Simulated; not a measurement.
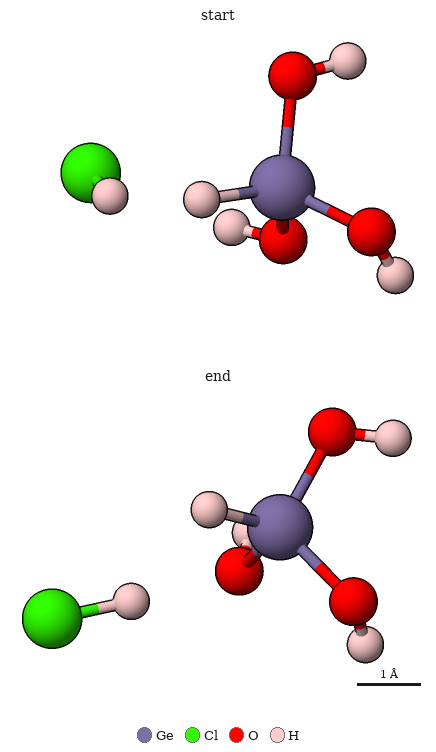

The structure of GeH5O3Cl before (top) and after (bottom) a relaxation, at one scale.

Style: ball-and-stick. Shown at a tilt.

The run was meant to prepare an end point of a later path (reaction) calculation, from a guessed geometry; whether the relaxed structure still is that end point isn't judged here.

Theory: RKS BLYP/def2-SVP.

The input:
```yaml
crystal:
  periodic: [false, false, false]
  atoms:
    - { symbol: Ge, position_ang: [0.360487, 0.284605, -0.252239] }
    - { symbol: Cl, position_ang: [-0.83247, 0.239672, 2.965736] }
    - { symbol: O, position_ang: [1.422139, -0.024365, -1.666993] }
    - { symbol: H, position_ang: [1.518131, -0.991562, -1.78645] }
    - { symbol: O, position_ang: [-0.98797, 1.369749, -0.724243] }
    - { symbol: H, position_ang: [-1.421761, 1.03933, -1.537807] }
    - { symbol: O, position_ang: [-0.144786, -1.371918, 0.218967] }
    - { symbol: H, position_ang: [-0.620017, -1.34833, 1.076973] }
    - { symbol: H, position_ang: [1.110653, 1.098796, 0.835101] }
    - { symbol: H, position_ang: [0.300595, 0.766423, 2.474456] }
basis:
  gaussian: { orbitals: def2-SVP }
hamiltonian:
  xc: blyp
relax:
  f_tol: 0.03
  max_steps: 50
```

Run as
```bash
dft run input.yaml --threads 4 --pin off --max-ram 5120MiB --backend cpu --events-out ev --progress --plain --runs-dir out
```

**What changed between the two?**

The relaxation stopped without meeting its thresholds, so the last structure isn't shown to be converged. It used up its limit of 50 steps. The largest move after the best rigid fit is that of Cl2, 1.59 Å. By element the largest moves are Cl 1.59 Å, H 1.28 Å, O 0.87 Å, Ge 0.37 Å. Near-neighbour distances that change, for instance: Ge1–Cl2 3.432 → 4.087 Å, Ge1–O7 1.795 → 1.827 Å, Ge1–H9 1.552 → 1.537 Å, Cl2–H10 1.343 → 1.330 Å. Among the angles between lasting bonds that change: O5–Ge1–O7 114.6° → 105.7°, O5–Ge1–H9 103.3° → 110.9°, O7–Ge1–H9 115.9° → 111.3°. Among other motions, groups turn about Ge1–O7 by about 65°, Ge1–O5 by about 40°. Over 44 accepted moves (49 points after the start) the energy falls by 6.47 kcal/mol. Largest force component: 0.8 eV/Å at the start, 0.056 eV/Å at the end. The line search rejected the trial steps at points 8, 20, 24, 33, 37 of the run, counted from 0. The forces were under the threshold at step 19 (counted from 0), but the run went on from there. Cost: 66 s on 4 threads of Arm Neoverse V1 (shared host), peak memory 0.17 GiB.
